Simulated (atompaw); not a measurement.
Run report: Zr, pseudopotential generation

Zirconium (Zr, Z = 40), core [Ar] 3d10, reference valence 4s2 4p6 4d2 5s2 5p0, valence charge 12. Computed at this level: PAW (atompaw) potential, PBE, scalar-relativistic, made with atompaw 4.2.0.5.

**Input file**
```
Zr 40
GGA-PBE scalarrelativistic loggrid 1500 logderivrange -6 5 276
5 5 4 0 0 0
5 1 0
4 2 2
0 0 0
c
c
c
v
v
c
c
v
v
c
v
2
2.90 1.76 2.00 2.60
n
n
y
1.35
n
custom rrkj vanderbiltortho sinc
3 0 vpsmatchnc
1.55
1.60
1.80
2.90
2.90
2.90
```

The lines that ask for output files, and the closing END, are left off the end of the input.

Command:
```bash
atompaw < Zr.input > Zr.log
```

**Output**
```
 Completed calculations for Zr (AE)

 Exchange-correlation type: GGA, Perdew-Burke-Ernzerhof

 Radial integration grid is logarithmic
 r0 =   2.1400192E-04 h =   8.5600766E-03   n =      1500 rmax =   8.0000000E+01

 Scalar relativistic calculation

 AEatom converged in  34 iterations
   nz     =  40.00
   delta  =       5.565569159834E-16

 All Electron Orbital energies:
  n  l      occupancy      energy
  1  0      2.0000000E+00 -1.3101237E+03
  2  0      2.0000000E+00 -1.8153022E+02
  3  0      2.0000000E+00 -2.9750084E+01
  4  0      2.0000000E+00 -4.0060413E+00
  5  0      2.0000000E+00 -3.2629803E-01
  2  1      6.0000000E+00 -1.6187746E+02
  3  1      6.0000000E+00 -2.3347407E+01
  4  1      6.0000000E+00 -2.3858897E+00
  5  1      0.0000000E+00 -1.0798876E-01
  3  2      1.0000000E+01 -1.2840763E+01
  4  2      2.0000000E+00 -2.6452407E-01

 Total energy
   Total                    :    -7197.06203823012947

 ---
 Completed calculations for Zr (SC)

 Exchange-correlation type: GGA, Perdew-Burke-Ernzerhof

 Radial integration grid is logarithmic
 r0 =   2.1400192E-04 h =   8.5600766E-03   n =      1500 rmax =   8.0000000E+01

 Scalar relativistic calculation

 SCatom converged in   4 iterations
   nz     =  40.00
   delta  =       3.464659819157E-16

 Valence Electron Orbital energies:
  n  l      occupancy      energy
   4  0      2.0000000E+00 -4.0060413E+00
   5  0      2.0000000E+00 -3.2629803E-01
   4  1      6.0000000E+00 -2.3858897E+00
   5  1      0.0000000E+00 -1.0798876E-01
   4  2      2.0000000E+00 -2.6452408E-01

 Total energy
   Total                    :    -7197.06203822959196
   Valence                  :     -306.67254953280167

 PAW parameters:
       lmax =            2
         rc =    2.9130661495031926
        irc =         1113
   rc_shape =    1.7730026247248363
    rc_vloc =    2.0159493007277995
    rc_core =    2.6062607790047849
   Vloc: VPS match (norm-conservation) with l= 3;e=   0.0000E+00
   Projector type: RRKJ pseudization + Vanderbilt ortho.
   Sinc^2 compensation charge shape zeroed at   1.7730E+00

 Number of basis functions     6
 No.   n  nodes  l      Energy         Cp coeff         Occ
  1    4    3    0   -0.4006041E+01  0.5585437E+01  0.2000000E+01
  2    5    4    0   -0.3262980E+00  0.4858143E+02  0.2000000E+01
  3    4    2    1   -0.2385890E+01  0.3391676E+00  0.6000000E+01
  4    5    3    1   -0.1079888E+00  0.1662879E+02  0.0000000E+00
  5    4    1    2   -0.2645241E+00  0.1619265E+01  0.2000000E+01
  6  999    2    2    0.1350000E+01 -0.5392447E+00  0.0000000E+00

 Eigenvalues of overlap operator (in the basis of projectors):
    1        2.26109702E-01
    2        4.66916930E-01
    3        1.93875251E+00
    4        1.01361300E+02
    5        1.35025380E+03
    6        1.62080789E+03

 Orbital leakage outside PAW augmentation regions
   orb  is_core?  %out_of_sphere
   1 0    T           0.00
   2 0    T           0.00
   3 0    T           0.00
   4 0    F           0.19
   5 0    F          71.38
   2 1    T          -0.00
   3 1    T           0.00
   4 1    F           0.95
   5 1    F          90.36
   3 2    T           0.00
   4 2    F          23.70

 Summary of PAW energies
   Total valence energy     :   -306.67430788906574
   Smooth energy            :      8.57419837245232
   One center               :   -315.24850626151806
   Smooth kinetic           :     32.29568365735098
   Vloc energy              :    -31.72446740574438
   Smooth exch-corr         :    -14.43926140260908
   One-center xc            :   -213.33956777851833
```

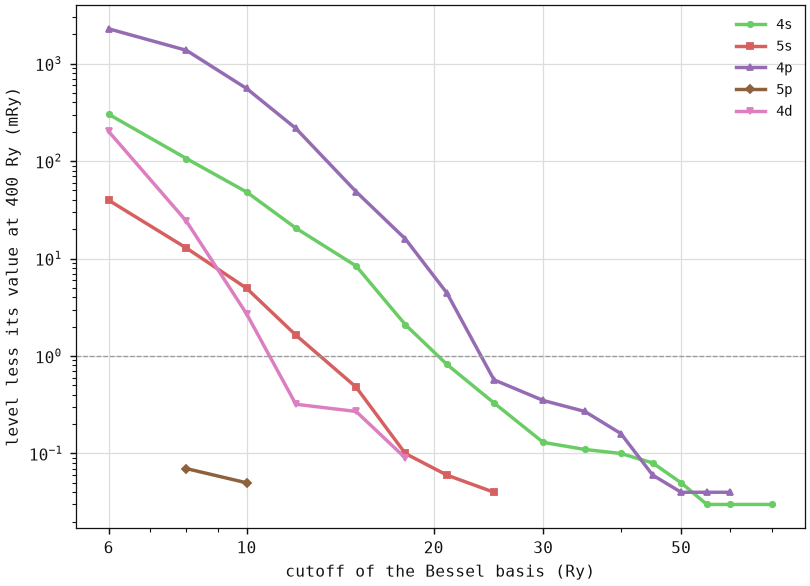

Fig. 1: The pseudo-atom Hamiltonian at the reference potential is diagonalised in spherical Bessel functions (20 bohr box) up to the cutoff. Curves: distance of each valence level from its value at 400 Ry.

- Cutoffs from which each level stays within 1 mRy: 4s: 21 Ry; 5s: 15 Ry; 4p: 25 Ry; 5p: 6 Ry or less; 4d: 12 Ry.
- Cutoffs for 10 and 1 mRy in the occupation-weighted sum of levels: 25 Ry and 45 Ry, on the ladder of cutoffs that was run.

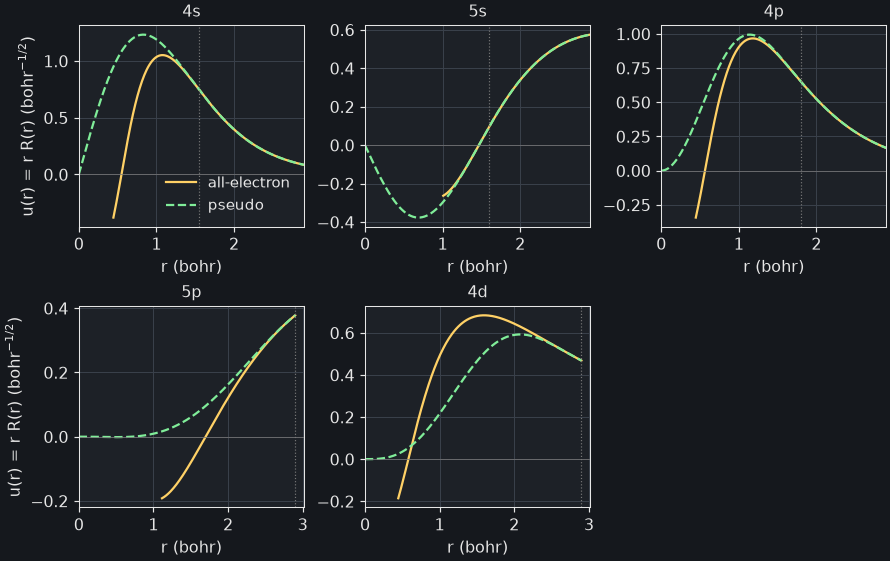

Fig. 2: Pseudo-waves (dashed) against the all-electron radial functions (solid). Dotted lines mark the matching radii. The innermost oscillations of some all-electron curves aren't drawn. Pseudo-waves: 4s has no node; 5s has a node at about 1.5 bohr; 4p has no node; 5p has no node; 4d has no node. A node in 5s is allowed, since a lower shell of the same l is also in the valence. 5p has no node although a lower shell of the same l is in the valence; a PAW or ultrasoft set allows that, since orthogonality runs through the overlap operator.

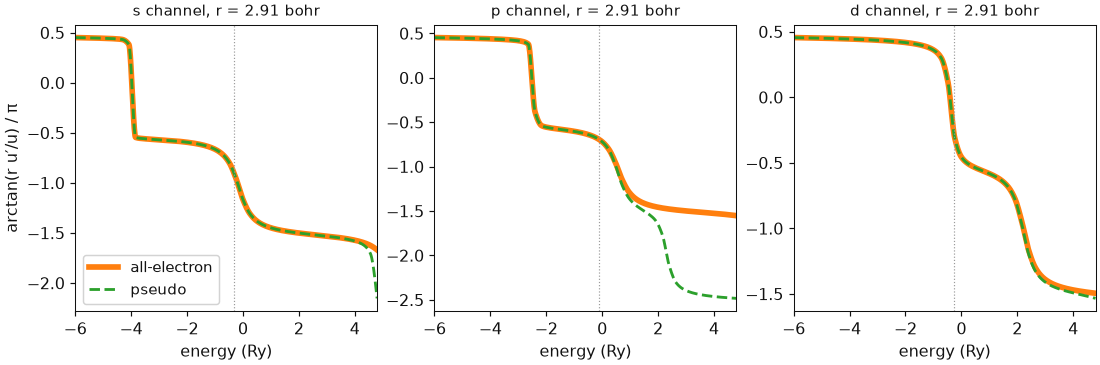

Fig. 3: Unwrapped phase arctan(r u′/u) in units of π against energy, all-electron (solid) and pseudo (dashed); the pseudo phase is matched to the all-electron one at the reference energy. Here u = r R(r). A near-vertical step is a level narrower than the spacing of the points behind the curves. The dotted line marks the reference energy of the channel.

- First channel to depart above its reference energy: the p channel: its phase error passes 0.05 rad 0.5 Ry above its reference energy, against 2.3 Ry for d.
- Ghost states: Going away from the reference energies, the phases part by more than π/2 in: p at about 2.3 Ry (above its reference energy, pseudo phase lower). Such a step is either a state that only one of the two atoms has or an ordinary level shifted in energy. The separate test gives: no ghost state below the valence levels in the s, p, d, f channels.
- Range over which the phases agree within 0.05 rad: s: up to about 4.2 Ry; p: up to about 0.4 Ry; d: up to about 2.1 Ry.

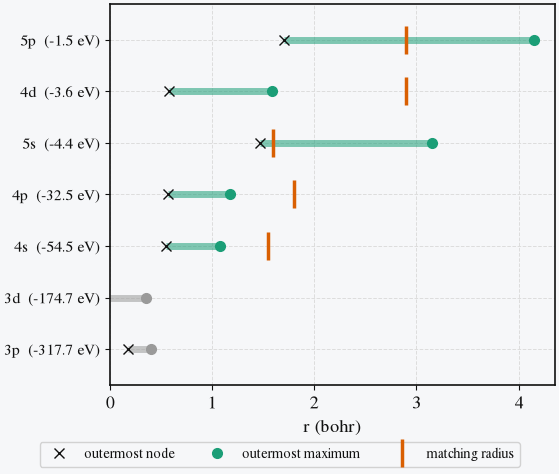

Fig. 4: Outer shells of the all-electron reference atom: each bar runs from the outermost node (or the nucleus) to the outermost maximum of u(r); the tick is the radius chosen for the pseudo-wave. Shells without a tick have no pseudo-wave of their own. Levels, nodes and maxima are from ld1.x, scalar-relativistic.

- Radii against the shells: 4s: 1.55 bohr, outside the maximum; 4p: 1.80 bohr, outside the maximum; 5s: 1.60 bohr, between node and maximum; 4d: 2.90 bohr, outside the maximum; 5p: 2.90 bohr, between node and maximum.

**Results in brief**

- outcome: generated
- cutoffs needed: 25 Ry and 45 Ry (the cutoffs, on a coarse ladder, from which the occupation-weighted sum of valence levels, in a spherical-Bessel basis at the reference potential, stays within 10 and 1 mRy of its value at 400 Ry); ghost states and empty shells don't enter this sum
- ghost test: no ghost state below the valence levels in the s, p, d, f channels (spherical-Bessel basis up to 400 Ry, 20 bohr box)
- lowest eigenvalue of the overlap operator S in a Bessel basis (separate test): 0.22 (s channel)
- overlap eigenvalues printed by atompaw (projector basis): 0.226, 0.467, 1.94, 101, 1.35e+03, 1.62e+03
- share of each valence orbital outside the PAW sphere: 4s 0 %, 5s 71 %, 4p 1 %, 5p 90 %, 4d 24 %
- range over which the phases arctan(r u′/u) at the test radius agree within 0.05 rad (a looser test near the poles than one of phase shifts): s: up to about 4.2 Ry; p: up to about 0.4 Ry; d: up to about 2.1 Ry
- valence energy, all-electron and PAW: −306.6725 and −306.6743 Ry
- hardware: 1 CPU thread, shared host
- wall time: 6 s

**Notes**

The scattering phases part by more than π/2 and stay apart in p from about 2.3 Ry: a level there is either far displaced or one that only the pseudo-atom has.
